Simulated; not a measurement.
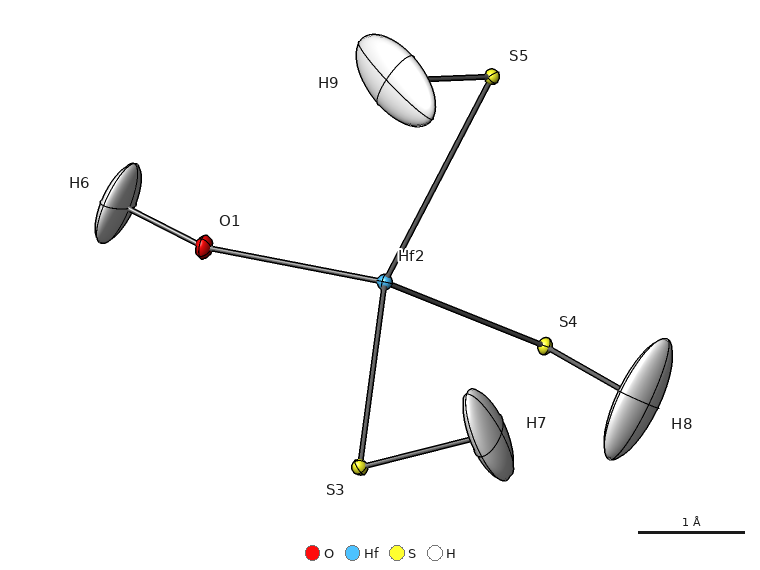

Displacement ellipsoids at the 50 % level, from the internal vibrations of the free molecule (harmonic, no overall translation or rotation; no half-axis is drawn under 0.075 Å). Charge 0, singlet. Vibrations computed with RKS PBE0-D4/def2-TZVP, core potentials on Hf. Temperature: 0 K (zero-point motion alone).

### Which atom has the largest mean-square displacement?

H8, with U_eq = 0.0707 Å².

### Does H8 move more along its bond or across it?

Across it: the root-mean-square amplitude is 0.091 Å along the bond and up to 0.407 Å across, since bending and torsion are softer than stretching.

List U_eq and the three principal root-mean-square amplitudes for each kind of atom.

| atom | U_eq (Å²) | rms amplitudes (Å) |
| --- | --- | --- |
| O1 | 0.0044 | 0.040, 0.075, 0.078 |
| Hf2 | 0.00023 | 0.014, 0.014, 0.017 |
| S3 | 0.0023 | 0.038, 0.047, 0.058 |
| S4 | 0.0023 | 0.038, 0.048, 0.055 |
| S5 | 0.0021 | 0.037, 0.047, 0.053 |
| H6 | 0.0467 | 0.076, 0.252, 0.266 |
| H7 | 0.0548 | 0.089, 0.196, 0.344 |
| H8 | 0.0707 | 0.089, 0.196, 0.407 |
| H9 | 0.0630 | 0.093, 0.195, 0.377 |

A run of the PBE0-D4/def2-TZVP vibrational analysis behind this (9 atoms in its input) took 3.5 min (wall time) on 4 threads of Arm Neoverse V1. Launch command: `dft run in.yaml --threads 4 --pin off --events-out ev --progress --plain --max-ram 10444MiB`. The host was shared, and the program was a development build.
